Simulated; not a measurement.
## Geometry relaxation, with input and output: Ga3N (part 2 of 2)

The same run, continued: Ga3N (4 atoms in the cell); DFT, PBE, plane waves, PAW, no spin polarisation; cutoff 350 eV, 10×10×1 k-mesh, Gaussian smearing of 0.1 eV. The structure was made by a generator, so it may or may not be a known phase. The settings are looser than a standard set-up, so the numbers are not reference values.

Geometry of the input (Å; fractional positions):
```
4.7922  0.0000  0.0000
0.0000  4.7922  0.0000
0.0000  0.0000  23.8000
Ga 0.0000  0.5000  0.2941
Ga 0.5000  0.0000  0.2941
Ga 0.5000  0.5000  0.2941
N  0.0000  0.0000  0.2941
```

The program's output, continued:
```
SCF iter   1: F=—  HF=-11728.501951 eV  |F-HF|=—  |Δ(HF+E_count)|=         —  Δρ=1.22e-4  dr2=1.99e-4  ethr=4.24e-7  ⟨swp⟩=2.5  Hψ=2870  notcnv=0
preconditioner: auto → LDOS  [metal: Δε(μ)=0.053 eV  Ē_g=14.196 eV  σ=0.100 eV  W_gap=0.29  n_scr=48 (ndim 8)  ℏωp=10.6 eV  f_vac=0.804  D(μ)=3.89/eV (n_scr^D=8)  β→1.0]
SCF iter   2: F=—  HF=-11728.501886 eV  |F-HF|=—  |Δ(HF+E_count)|=   6.55e-5  Δρ=5.99e-5  dr2=2.58e-5  ethr=4.24e-7  ⟨swp⟩=1.0  Hψ=567  notcnv=0
SCF iter   3: F=—  HF=-11728.501922 eV  |F-HF|=—  |Δ(HF+E_count)|=   3.61e-5  Δρ=2.74e-5  dr2=7.07e-6  ethr=5.85e-8  ⟨swp⟩=2.3  Hψ=1010  notcnv=0
SCF iter   4: F=—  HF=-11728.501898 eV  |F-HF|=—  |Δ(HF+E_count)|=   2.37e-5  Δρ=3.57e-6  dr2=7.71e-8  ethr=1.61e-8  ⟨swp⟩=2.1  Hψ=709  notcnv=0
SCF iter   5: F=—  HF=-11728.501899 eV  |F-HF|=—  |Δ(HF+E_count)|=   9.73e-7  Δρ=1.71e-6  dr2=2.25e-8  ethr=2.19e-11  ⟨swp⟩=10.2  Hψ=3510  notcnv=0
iter 6 did not close the SCF: its close was put off until two iterations running show no level that it waits for move by more than its bar (scf_convergence_deferred on its scf_iter line)
SCF iter   6: F=-11728.501899 eV  HF=-11728.501899 eV  |F-HF|=6.46e-9  |Δ(HF+E_count)|=   5.68e-8  Δρ=6.79e-7  dr2=2.48e-9  ethr=2.19e-11  ⟨swp⟩=6.2  Hψ=2676  notcnv=0
SCF iter   7: F=-11728.501899 eV  HF=-11728.501899 eV  |F-HF|=5.05e-9  |Δ(HF+E_count)|=   3.97e-9  Δρ=2.41e-7  dr2=3.19e-10  ethr=5.64e-12  ⟨swp⟩=2.5  Hψ=2158  notcnv=0
SCF 5 converged in 7 iterations: F = -11728.501899 eV  dr2 = 3.19e-10
relax step   5: F+E_penalty+E_count = -11728.50189919 eV  Δ(F+E_penalty+E_count) = -1.182e-3 eV  max|allowed force component| = 7.100e-30 eV/Å  Δτ_max = 0.0000 Å  P = -0.002 N/m  Ω = 537.673 Å³  energy of the carried Pulay correction = +1.112e-3 eV  fix = [c, alpha, beta]  reactions: c +0.000 N/m  (7 SCF iters, dr2 threshold 9.63e-9 eV, accepted)
iter 1 solved again at ethr=6.65e-8 eV; its pass at ethr=3.10e-3 eV (dr2=2.92e-5 eV) is discarded
SCF iter   1: F=—  HF=-11728.500671 eV  |F-HF|=—  |Δ(HF+E_count)|=         —  Δρ=8.83e-6  dr2=3.10e-7  ethr=6.65e-8  ⟨swp⟩=6.0  Hψ=5617  notcnv=0
preconditioner: auto → LDOS  [metal: Δε(μ)=0.053 eV  Ē_g=14.195 eV  σ=0.100 eV  W_gap=0.29  n_scr=48 (ndim 8)  ℏωp=10.6 eV  f_vac=0.805  D(μ)=3.88/eV (n_scr^D=8)  β→1.0]
SCF iter   2: F=—  HF=-11728.500644 eV  |F-HF|=—  |Δ(HF+E_count)|=   2.70e-5  Δρ=6.55e-6  dr2=1.24e-7  ethr=7.05e-10  ⟨swp⟩=3.0  Hψ=1384  notcnv=0
SCF iter   3: F=—  HF=-11728.500644 eV  |F-HF|=—  |Δ(HF+E_count)|=   2.71e-7  Δρ=2.59e-6  dr2=2.05e-8  ethr=2.81e-10  ⟨swp⟩=2.2  Hψ=1073  notcnv=0
SCF iter   4: F=—  HF=-11728.500644 eV  |F-HF|=—  |Δ(HF+E_count)|=   1.86e-7  Δρ=7.58e-7  dr2=3.98e-9  ethr=4.66e-11  ⟨swp⟩=2.4  Hψ=1154  notcnv=0
SCF iter   5: F=—  HF=-11728.500645 eV  |F-HF|=—  |Δ(HF+E_count)|=   7.68e-8  Δρ=3.29e-7  dr2=8.11e-10  ethr=9.04e-12  ⟨swp⟩=2.2  Hψ=1071  notcnv=0
SCF iter   6: F=—  HF=-11728.500645 eV  |F-HF|=—  |Δ(HF+E_count)|=   1.81e-8  Δρ=1.48e-7  dr2=1.22e-10  ethr=1.84e-12  ⟨swp⟩=2.4  Hψ=1180  notcnv=0
SCF iter   7: F=-11728.500645 eV  HF=-11728.500645 eV  |F-HF|=4.00e-11  |Δ(HF+E_count)|=   1.59e-9  Δρ=3.22e-8  dr2=5.73e-12  ethr=1.00e-12  ⟨swp⟩=9.4  Hψ=4304  notcnv=0
SCF 6 converged in 7 iterations: F = -11728.500645 eV  dr2 = 5.73e-12
relax step   6: F+E_penalty+E_count = -11728.50064455 eV  Δ(F+E_penalty+E_count) = +1.255e-3 eV  max|allowed force component| = 3.254e-30 eV/Å  Δτ_max = 0.0000 Å  P = -0.006 N/m  Ω = 537.673 Å³  fix = [c, alpha, beta]  reactions: c +0.000 N/m  stress off target by 5.83e-3 N/m on what of the cell is left free  SCF on the basis re-selected at this cell (its energy is not comparable with the rows above)  (7 SCF iters)
```

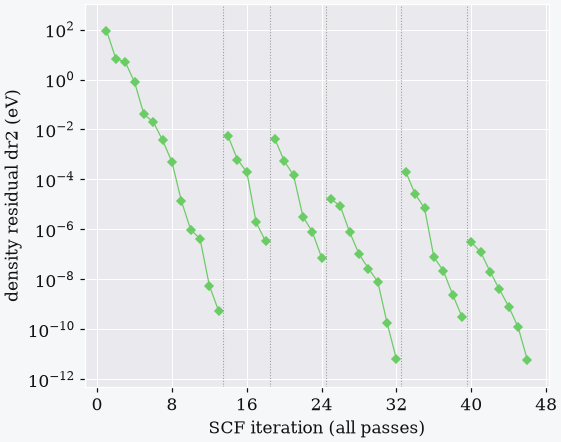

*Convergence of the self-consistent field: density residual dr2 against the SCF iteration. The dotted lines part the SCF passes of the relaxation: geometry steps, rejected trials and re-solves on a re-selected basis.*

The 6 passes take 5 to 13 iterations each, 46 in all.

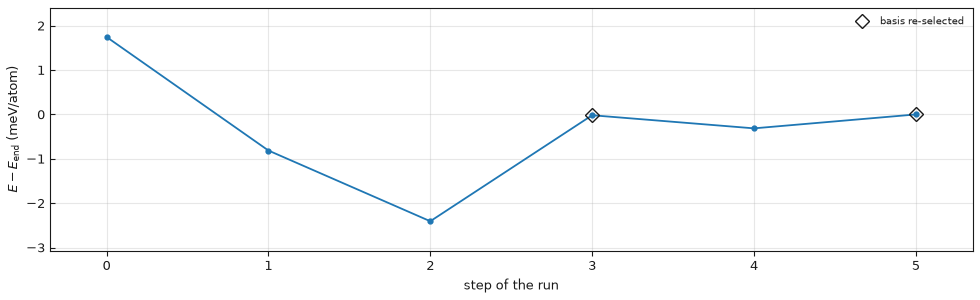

*Progress of the relaxation, step by step (the first geometry is step 0 here and step 1 in the log).*

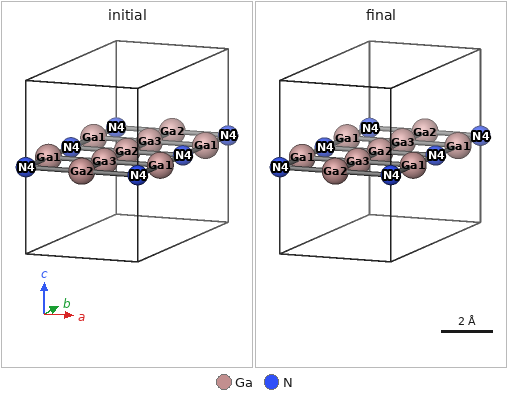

*Before (left) and after (right) the relaxation, at one scale (ball-and-stick view of the 1 × 2 repeat of the cell, with the vacuum cut short, seen slightly off an axis).*

Over 3 geometry steps the energy falls by 2.1 meV per atom. All forces vanish by symmetry, so only the cell relaxes. The atoms keep their places relative to the cell (all moves are under 0.005 Å). In the plane the drawn cell goes a 4.792 → 4.753 Å (−0.8 %), b 9.584 → 9.506 Å (−0.8 %). Among the contacts that change: Ga1–N4 2.396 → 2.377 Å, Ga1–Ga3 2.396 → 2.377 Å. The energy change given includes the shifts at the re-selections in mid-walk, which come without any move. A last SCF at the same geometry on a re-selected plane-wave basis shifts the energy by +0.3 meV per atom. (Atoms are counted from 1 in the order of the input.)

```
basis re-selected at this cell: Δ(F+E_penalty+E_count) = +1.255e-3 eV, ΔP = -0.004 N/m vs the last step (what re-selecting the basis moved, of the pressure what is left beyond the Pulay correction that the steps carried, after the strain that the cell walked since its last selection, with what the two solves' SCF thresholds leave and, on support functions, any second-order correction that the steps lacked; it is no measure of the basis error at this ecutwfc). This SCF's stress stands 5.83e-3 N/m from its target on what of the cell is left free (relax.cell.stress_2d_tol is 2.00e-2 N/m) and its largest allowed force component is 3.25e-30 eV/Å (relax.f_tol is 1.00e-2 eV/Å): within both
SCF converged after 7 iterations
Free energy (F): -11728.500645 eV
Harris-Foulkes:  -11728.500645 eV  (|F-HF|=4.00e-11)
Internal energy: -11728.481248 eV  (E = F + TS)
E sigma→0 (E₀):  -11728.490946 eV
Entropy (-TS):   -0.019397 eV (-4.849 meV/atom)
Fermi energy:    -4.284113 eV
--- Per-component energies (eV) ---
  E_band       = -702.500465
  E_kinetic    = 465.961599
  E_local      = -47636.834553  (includes V_loc(G=0)·N_el)
  E_nonlocal   = 1313.125079
  E_hartree    = 23317.671279
  E_xc         = -264.748985
  E_vxc        = -245.907713  (∫ρ·V_xc dr)
  E_paw        = -6082.157029  (= ΣΔE_a)
  E_vpaw       = -1234.191775  (= ΣTr[D̂ρ^β])
  E_aug_tail   = 0.004515  (compensation charges beyond the density's cutoff)
  E_ewald      = 17158.496848
  E_smearing   = -0.019397  (= −TS)
  E_closure    = -0.000000  (closes the sum)
  Σ components = -11728.500645   (vs F -11728.500645, Δ=0.00e0)
--- Forces (eV/Å), atoms counted from 1 ---
  atom   1  Ga     0.00000000     0.00000000     0.00000000
  atom   2  Ga     0.00000000     0.00000000     0.00000000
  atom   3  Ga    -0.00000000    -0.00000000     0.00000000
  atom   4  N     -0.00000000     0.00000000     0.00000000
  max |Σ_I F_I| component: 2.56e-30 eV/Å
--- 2D stress c σ (N/m, compression-positive) ---
       -0.005828       0.000000       0.000000
        0.000000      -0.005828       0.000000
        0.000000       0.000000       0.000000
  P = ½ c Tr σ = -0.0058 N/m
--- Band table (eV; the first three rows and the last of 21) ---
  k-point 0: bands = ["-19.8847", "-19.7225", "-19.5305", "-19.4869", "-19.4869", "-19.2565", "-19.0018", "-18.9971", "-18.9971", "-18.9507", "-18.9450", "-18.9450", "-18.8906", "-18.7982", "-18.5836", "-17.0413", "-11.9633", "-8.0120", "-8.0120", "-7.2559", "-6.6219", "-4.3491", "-4.3491", "-3.7333", "-2.3796", "-0.8356", "-0.5919"]
  k-point 1: bands = ["-19.8725", "-19.7101", "-19.5227", "-19.4866", "-19.4773", "-19.2451", "-19.0040", "-18.9975", "-18.9973", "-18.9566", "-18.9557", "-18.9451", "-18.8950", "-18.8037", "-18.5999", "-17.0341", "-12.0271", "-8.4551", "-7.9552", "-6.6070", "-6.5642", "-4.7745", "-4.4678", "-3.7650", "-1.8260 (-1.8259°)", "-0.7758", "-0.7455"]
  k-point 2: bands = ["-19.8474", "-19.6653", "-19.5011", "-19.4858", "-19.4504", "-19.2141", "-19.0127", "-19.0006", "-18.9978", "-18.9840", "-18.9753", "-18.9453", "-18.9097", "-18.8165", "-18.6430", "-17.0142", "-12.2023", "-8.9109", "-7.7910", "-6.3963", "-5.7163", "-5.3118", "-4.7870", "-3.8828", "-1.1604 (-1.1603°)", "-0.9009", "-0.3385"]
  k-point 20: bands = ["-19.4291", "-19.4011", "-19.3489", "-19.3489", "-19.3218", "-19.1703", "-19.1703", "-19.1189", "-19.0713", "-19.0218", "-19.0083", "-19.0083", "-18.9824", "-18.9556", "-18.9556", "-16.9446", "-11.3321", "-10.8913", "-10.8913", "-5.2195", "-3.6514", "-3.6514", "-3.1104", "-2.5862", "-2.5862", "-1.0858", "1.5092"]
  ° read free of the cell's end (the report's vacuum.weakly_bound_levels)
--- Relaxed structure (4 steps of the walk, 4 accepted, 2 SCFs on fresh bases) ---
  F+E_penalty+E_count = -11728.50064455 eV   max|allowed force component| = 3.254e-30 eV/Å   (the final SCF, on the basis selected at the relaxed cell)
  cell:  # Å, volume = 537.6728 Å³
    - [4.753029942289219, -8.46619989322133e-35, 0.0]
    - [-8.46619989322133e-35, 4.753029942289219, 0.0]
    - [0.0, 0.0, 23.8]
  atoms:
    - { symbol: Ga, position: [-4.217488329627757e-37, 0.5, 0.29411764710000005] }
    - { symbol: Ga, position: [0.5, 1.9623355362726395e-38, 0.29411764710000005] }
    - { symbol: Ga, position: [0.5, 0.5, 0.29411764710000005] }
    - { symbol: N, position: [1.6695182811999869e-37, 1.962335534444908e-38, 0.29411764710000005] }
```

Trajectory as extended XYZ (Å, eV, eV/Å), 6 frames, from step=1 to step=6:
```
4
Lattice="4.7922 0.0000 0.0000 0.0000 4.7922 0.0000 0.0000 0.0000 23.8000" Properties=species:S:1:pos:R:3:forces:R:3 step=1 energy=-11728.49366
Ga    0.0000    2.3961    7.0000    0.0000   0.0000   0.0000
Ga    2.3961    0.0000    7.0000    0.0000   0.0000   0.0000
Ga    2.3961    2.3961    7.0000    0.0000   0.0000   0.0000
N     0.0000    0.0000    7.0000    0.0000   0.0000   0.0000
4
Lattice="4.7736 0.0000 0.0000 0.0000 4.7736 0.0000 0.0000 0.0000 23.8000" Properties=species:S:1:pos:R:3:forces:R:3 step=2 energy=-11728.50390
Ga    0.0000    2.3868    7.0000    0.0000   0.0000   0.0000
Ga    2.3868    0.0000    7.0000    0.0000   0.0000   0.0000
Ga    2.3868    2.3868    7.0000    0.0000   0.0000   0.0000
N     0.0000    0.0000    7.0000    0.0000   0.0000   0.0000
4
Lattice="4.7567 0.0000 0.0000 0.0000 4.7567 0.0000 0.0000 0.0000 23.8000" Properties=species:S:1:pos:R:3:forces:R:3 step=3 energy=-11728.51027
Ga    0.0000    2.3784    7.0000    0.0000   0.0000   0.0000
Ga    2.3784    0.0000    7.0000    0.0000   0.0000   0.0000
Ga    2.3784    2.3784    7.0000    0.0000   0.0000   0.0000
N     0.0000    0.0000    7.0000    0.0000   0.0000   0.0000
4
Lattice="4.7567 0.0000 0.0000 0.0000 4.7567 0.0000 0.0000 0.0000 23.8000" Properties=species:S:1:pos:R:3:forces:R:3 step=4 energy=-11728.50072
Ga    0.0000    2.3784    7.0000    0.0000   0.0000   0.0000
Ga    2.3784    0.0000    7.0000    0.0000   0.0000   0.0000
Ga    2.3784    2.3784    7.0000    0.0000   0.0000   0.0000
N     0.0000    0.0000    7.0000    0.0000   0.0000   0.0000
4
Lattice="4.7530 0.0000 0.0000 0.0000 4.7530 0.0000 0.0000 0.0000 23.8000" Properties=species:S:1:pos:R:3:forces:R:3 step=5 energy=-11728.50190
Ga    0.0000    2.3765    7.0000    0.0000   0.0000   0.0000
Ga    2.3765    0.0000    7.0000    0.0000   0.0000   0.0000
Ga    2.3765    2.3765    7.0000    0.0000   0.0000   0.0000
N     0.0000    0.0000    7.0000    0.0000   0.0000   0.0000
4
Lattice="4.7530 0.0000 0.0000 0.0000 4.7530 0.0000 0.0000 0.0000 23.8000" Properties=species:S:1:pos:R:3:forces:R:3 step=6 energy=-11728.50065
Ga    0.0000    2.3765    7.0000    0.0000   0.0000   0.0000
Ga    2.3765    0.0000    7.0000    0.0000   0.0000   0.0000
Ga    2.3765    2.3765    7.0000    0.0000   0.0000   0.0000
N     0.0000    0.0000    7.0000    0.0000   0.0000   0.0000
```

Results in brief:

| quantity | value |
| --- | --- |
| outcome | converged |
| electrons treated | 44 |
| free energy | −11728.5006 eV |
| Fermi energy | −4.284 eV |
| gap on the k-point mesh | none (metallic) |
| final volume | 537.67 Å³ |
| largest force (length of the vector) at the end | under 0.001 eV/Å |
| wall time | 2 min |
| peak memory | 0.57 GiB |

Remarks:

Settings noted for this run: scf.initial_density.chi_scale set to 0.3; basis.ecutwfc set to 350 eV (from 420); scf.lower_state_search set to full. These settings are looser than, or depart from, a standard set-up, so the numbers are not reference values for this system. The program warns: the cutoff is below the recommended one; no lower state was ruled out.

Hardware: one thread of Arm Neoverse V1. The host was shared, and the program was a development build.
